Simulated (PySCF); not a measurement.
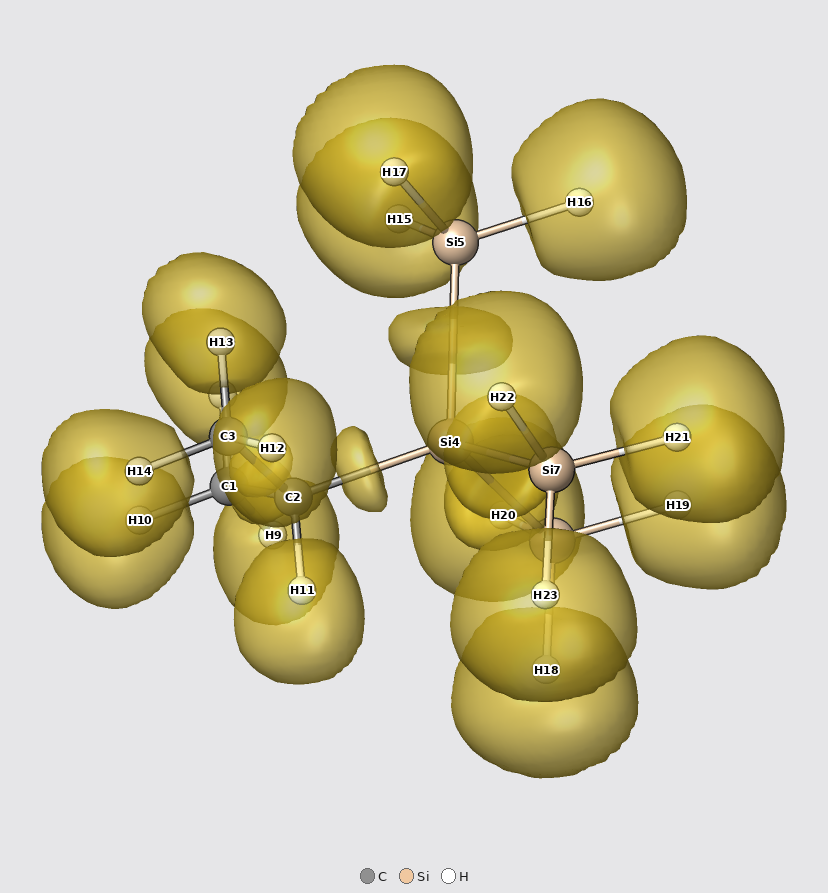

Figure. C₃H₁₆Si₄. Isosurface of the ELF at 0.85 (yellow), seen from one side. Only the valence region is drawn (cores and ρ < 0.01 e/Å³ removed).

Geometry: PBE0-D3(BJ)/def2-SVP.

Computed with PySCF 2.14.0, PBE0/pcSseg-1, SCF density, gas phase, non-relativistic.

Input

```
{"job": {"kind": "nmr", "xc": "PBE0", "basis": "pcSseg-1"}, "charge": 0, "multiplicity": 1}
C      1.965166    -1.625019    -0.364355
C      1.468144    -0.218294    -0.688498
C      2.349350     0.859034    -0.060570
Si    -0.368545     0.005085    -0.190268
Si    -0.652980    -0.215211     2.128688
Si    -1.730548    -1.599306    -1.226314
Si    -1.158956     2.122278    -0.816184
H      1.919174    -1.830066     0.718071
H      1.372955    -2.402711    -0.871288
H      3.015477    -1.751359    -0.676372
H      1.479290    -0.086084    -1.786251
H      2.025133     1.875045    -0.334735
H      2.339233     0.796613     1.040218
H      3.397632     0.746055    -0.384830
H     -0.248654    -1.580298     2.592471
H     -2.092558    -0.008337     2.480168
H      0.162881     0.792779     2.876922
H     -1.532589    -1.568018    -2.710680
H     -3.169660    -1.315006    -0.933694
H     -1.413336    -2.979980    -0.742457
H     -2.626314     2.224881    -0.543985
H     -0.462529     3.209048    -0.057892
H     -0.928897     2.352164    -2.278206
```

Launched as:

```sh
OMP_NUM_THREADS=1 python probes_run.py task.json out
```

Where are the electrons localised?

The surface consists of two regions between bonded C–C atoms (shared pairs), one region between bonded C–Si atoms (shared pairs), three regions between bonded Si–Si atoms (shared pairs) and 16 regions around hydrogen nuclei.

Values along some short contacts:
C–C (1.53 Å): the ELF peaks at about 0.95 between the atoms; localised, covalent bonding. C–Si (1.92 Å): the ELF peaks at about 0.95 between the atoms (a shared electron pair).

The PBE0/pcSseg-1 NMR shielding run behind this (23 atoms in its input) took 1.9 min (wall time) on one thread of Arm Neoverse N1, with a peak memory of 1.1 GiB. The host was shared, so the time is rough.
